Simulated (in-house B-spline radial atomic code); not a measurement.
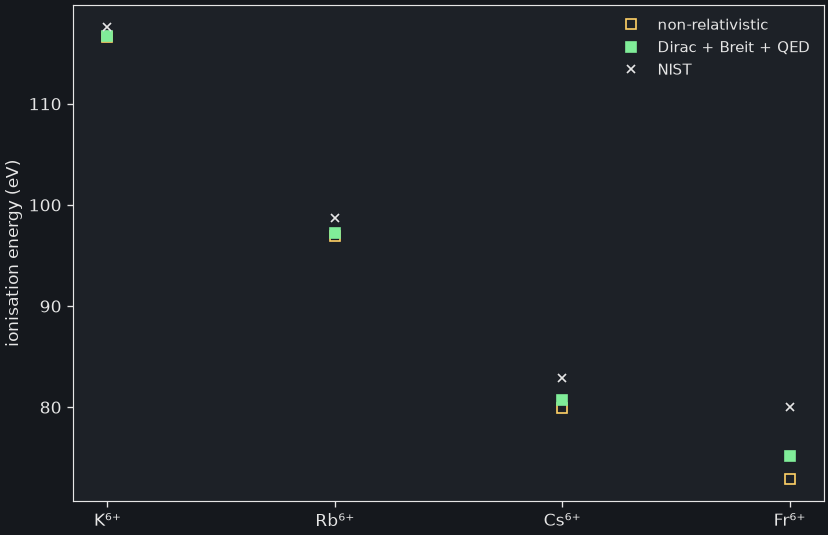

Ionisation energies with and without relativity, with NIST's values as crosses. System: K⁶⁺, Rb⁶⁺, Cs⁶⁺ and Fr⁶⁺. Level of theory: Hartree–Fock ΔSCF; calculated with a radial B-spline solver. Open p, d and f shells are averaged over both j, so the values don't run from ground level to ground level.

**Which has the highest ionisation energy with relativity?**

K⁶⁺, 116.7 eV.

**For which species does relativity change the ionisation energy most?**

Fr⁶⁺: from 72.93 eV to 75.14 eV, a change of 2.21 eV.
